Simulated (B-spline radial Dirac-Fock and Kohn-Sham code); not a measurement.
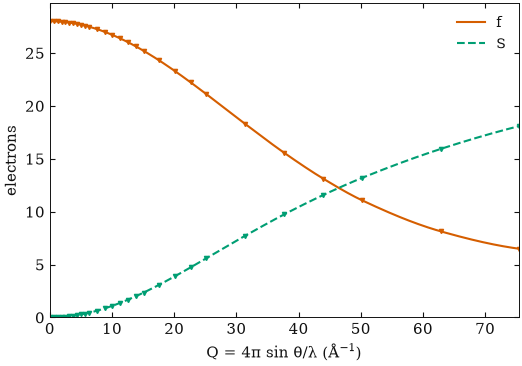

Figure. The X-ray form factor f and the incoherent scattering function S against Q. The figure is for hassium in charge state +80 (Hs⁸⁰⁺) in the configuration [Ar] 3d10. Method: the spherical Dirac–Fock density (average of configuration), S by Waller and Hartree (computed with a B-spline radial atomic code).

Summarise the result.

f starts at 28, the number of electrons, falls to half near Q = 41.7 Å⁻¹, and is 27.5 at Q = 6.28 Å⁻¹ and 26.0 at Q = 12.6 Å⁻¹. S rises from 0 to 0.442 at Q = 6.28 Å⁻¹ and tends to 28. The initial fall is set by Σ⟨r²⟩ = 0.283 bohr².
